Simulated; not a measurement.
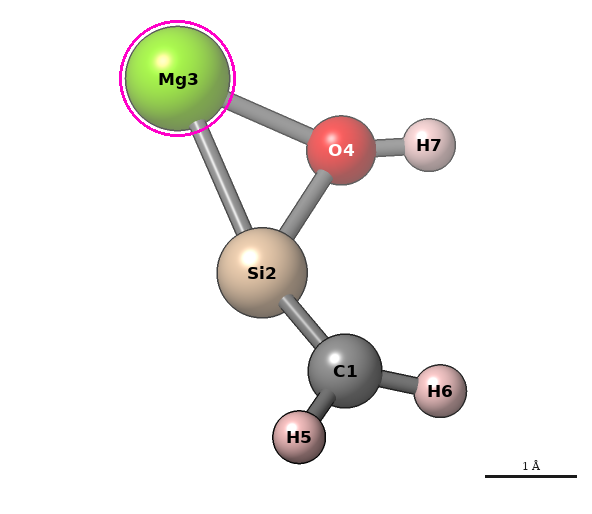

Orthographic view. Atoms fade into the background with distance from the viewer. Charge +1, singlet. The geometry was computed by an optimisation with PBE-D4/def2-SVP. No frequency run is at hand to confirm it as a minimum.

Q: Which atoms are bonded to the circled atom?

A: The circled atom is Mg3; it is bonded to Si2, O4.

Q: What is the shortest path along bonds from the circled atom to H5?

A: Mg3–Si2–C1–H5, 3 bonds; through space the two are 4.85 Å apart.

Q: Which atom is nearest the viewer?

A: H5, 1.5 Å in front of the mean position.

The calculation behind this (7 atoms in its input) took 21 s of wall time on 2 threads of Arm Neoverse V1. The host was shared with other jobs. The program was a development build.
